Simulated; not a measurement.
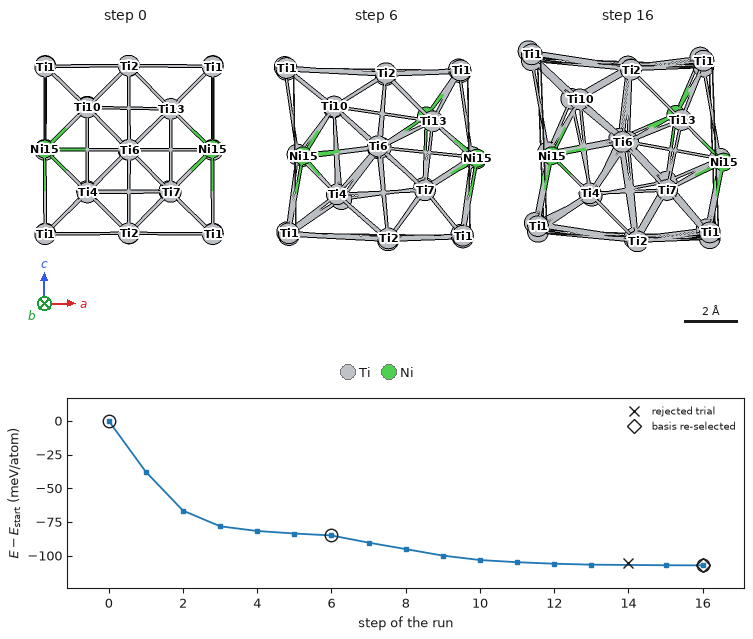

Frames of a relaxation of a crystal of Ti₇Ni (a generated structure, set up in P1) (coarse preliminary run), marked on the history of the run. The picture is a ball-and-stick view of the cell of the calculation, seen along the b axis.

Case: elements placed on the bcc lattice at random.

These are results of DFT PBEsol, scalar-relativistic, plane waves, PAW, not measurements.

The input:
```yaml
crystal:
  lattice:
    - [6.42638844, 0.0, 0.0]
    - [0.0, 6.42638844, 0.0]
    - [0.0, 0.0, 6.42638844]
  atoms:
    - { symbol: Ti, position: [0.0006539748, 0.0022064175, 0.9961787726] }
    - { symbol: Ti, position: [0.4989493547, 0.0008761788, 0.0017339376] }
    - { symbol: Ti, position: [0.0017515122, 0.5015202434, 0.9996121214] }
    - { symbol: Ti, position: [0.2529453405, 0.2507888679, 0.2448149744] }
    - { symbol: Ti, position: [0.5016293742, 0.4998580823, 0.0001989181] }
    - { symbol: Ti, position: [0.5025161381, 0.0016447842, 0.4993033534] }
    - { symbol: Ti, position: [0.7498296472, 0.2471673765, 0.248676322] }
    - { symbol: Ti, position: [0.999699482, 0.5023596157, 0.4989500747] }
    - { symbol: Ti, position: [0.250613274, 0.7497608093, 0.2526294625] }
    - { symbol: Ti, position: [0.2515950126, 0.2472732788, 0.7518481551] }
    - { symbol: Ti, position: [0.4980693139, 0.5031360981, 0.4990641177] }
    - { symbol: Ti, position: [0.7419835326, 0.7505767666, 0.2530242339] }
    - { symbol: Ti, position: [0.7503790362, 0.2488628264, 0.7434629566] }
    - { symbol: Ti, position: [0.251505693, 0.7492437644, 0.7562023493] }
    - { symbol: Ni, position: [0.9966707233, 0.9966511251, 0.5038538202], spin: 2.0 }
    - { symbol: Ni, position: [0.7472699002, 0.7504205447, 0.7478304925], spin: 2.0 }
  symmetry: { detect: false }
basis:
  ecutwfc: 420
kpoints:
  mp_grid: { grid: [2, 2, 2], shift: [0.5, 0.5, 0.5] }
hamiltonian:
  xc: pbesol
scf:
  occupations: { method: gaussian, width: 0.1 }
  lower_state_search: "off"
output:
  forces: true
  stress: true
  eigenvalues: true
  populations: true
magnetization:
  spin_polarized: true
relax:
  adjacent_minimum: "off"
  f_tol: 0.04
  max_steps: 50
  cell: { stress_tol: 0.3 }
```

Command:
```bash
dft run input.yaml --threads 4 --pin off --max-ram 9216MiB --backend cpu --events-out ev --progress --plain --runs-dir out
```

**Describe the path.**

The atom that moves furthest relative to the cell is Ti13 (0.66 Å along [1 −1 −1]). By element the largest moves are Ti 0.66 Å, Ni 0.47 Å. Cell: a 6.426 → 6.590 Å (+2.5 %), b 6.426 → 5.817 Å (−9.5 %), c 6.426 → 6.588 Å (+2.5 %), α 90.0° → 87.7°, β 90.0° → 94.2°, γ 90.0° → 92.3°. Volume −5.2 %. Near-neighbour distances that change, for instance: Ti12–Ti13 4.493 → 3.519 Å, Ti10–Ti13 3.206 → 4.006 Å, Ti7–Ti13 3.247 → 4.002 Å, Ti5–Ti13 2.807 → 3.492 Å. New near contacts form, among them: Ti12–Ni16 (3.18 → 2.61 Å), Ti13–Ni16 (3.20 → 2.58 Å). The space group, which depends on the tolerance, stays P1 (No. 1). The energy falls by 107 meV per atom in 14 accepted moves (16 points after the start). Largest force component: 0.47 eV/Å at the start, 0.036 eV/Å at the end. The pressure goes from −7.09 to 0.02 GPa. The line search rejected the trial step at point 14 of the run, counted from 0. At 1 point the geometry stayed and the basis and grid were re-selected for the new cell (energy shift of 0.1 meV per atom at most each time). The program noted that the starting moments weren't kept. The run may lie on a higher electronic state than the lowest, so the end point isn't shown to be the ground-state structure. Cost: 7.1 min on 4 threads of Intel(R) Xeon(R) Platinum 8375C CPU @ 2.90GHz (Ice Lake), with other jobs on the host, peak memory 1.1 GiB. Energy changes below include the shifts from bases selected anew. From step 0 to 6: Ti13 moves most (0.47 Å), volume −5.5 %, energy −85.0 meV per atom. From step 6 to 16: Ti14 moves most (0.33 Å), volume +0.2 %, energy −22.2 meV per atom.

```json
{"step": "0", "E − E(0), meV/atom": "0.00", "largest force component, eV/Å": "0.4723", "pressure, GPa": "-7.09", "volume, Å³/atom": "16.587", "note": ""}
{"step": "1", "E − E(0), meV/atom": "-37.84", "largest force component, eV/Å": "0.2127", "pressure, GPa": "9.19", "volume, Å³/atom": "14.574", "note": ""}
{"step": "2", "E − E(0), meV/atom": "-66.56", "largest force component, eV/Å": "0.2567", "pressure, GPa": "-0.10", "volume, Å³/atom": "15.581", "note": ""}
{"step": "3", "E − E(0), meV/atom": "-78.20", "largest force component, eV/Å": "0.2455", "pressure, GPa": "-0.27", "volume, Å³/atom": "15.725", "note": ""}
{"step": "4", "E − E(0), meV/atom": "-81.67", "largest force component, eV/Å": "0.2229", "pressure, GPa": "-0.04", "volume, Å³/atom": "15.719", "note": ""}
{"step": "5", "E − E(0), meV/atom": "-83.53", "largest force component, eV/Å": "0.1998", "pressure, GPa": "0.22", "volume, Å³/atom": "15.655", "note": ""}
{"step": "6", "E − E(0), meV/atom": "-84.99", "largest force component, eV/Å": "0.4769", "pressure, GPa": "0.41", "volume, Å³/atom": "15.679", "note": ""}
{"step": "7", "E − E(0), meV/atom": "-90.30", "largest force component, eV/Å": "0.1939", "pressure, GPa": "-0.14", "volume, Å³/atom": "15.707", "note": ""}
{"step": "8", "E − E(0), meV/atom": "-95.09", "largest force component, eV/Å": "0.3187", "pressure, GPa": "-0.04", "volume, Å³/atom": "15.727", "note": ""}
{"step": "9", "E − E(0), meV/atom": "-99.93", "largest force component, eV/Å": "0.1710", "pressure, GPa": "0.07", "volume, Å³/atom": "15.692", "note": ""}
{"step": "10", "E − E(0), meV/atom": "-103.21", "largest force component, eV/Å": "0.2826", "pressure, GPa": "0.05", "volume, Å³/atom": "15.719", "note": ""}
{"step": "11", "E − E(0), meV/atom": "-104.82", "largest force component, eV/Å": "0.2035", "pressure, GPa": "-0.06", "volume, Å³/atom": "15.706", "note": ""}
{"step": "12", "E − E(0), meV/atom": "-105.94", "largest force component, eV/Å": "0.1700", "pressure, GPa": "0.48", "volume, Å³/atom": "15.648", "note": ""}
{"step": "13", "E − E(0), meV/atom": "-106.64", "largest force component, eV/Å": "0.1033", "pressure, GPa": "-0.09", "volume, Å³/atom": "15.727", "note": ""}
{"step": "14", "E − E(0), meV/atom": "-105.43", "largest force component, eV/Å": "0.1964", "pressure, GPa": "-0.03", "volume, Å³/atom": "15.722", "note": "rejected"}
{"step": "15", "E − E(0), meV/atom": "-107.08", "largest force component, eV/Å": "0.0362", "pressure, GPa": "-0.04", "volume, Å³/atom": "15.718", "note": ""}
{"step": "16", "E − E(0), meV/atom": "-107.16", "largest force component, eV/Å": "0.0363", "pressure, GPa": "0.02", "volume, Å³/atom": "15.718", "note": "same geometry, new basis"}
```

Limits of the set-up: the k-point mesh may be coarse for a cell with partly filled bands.
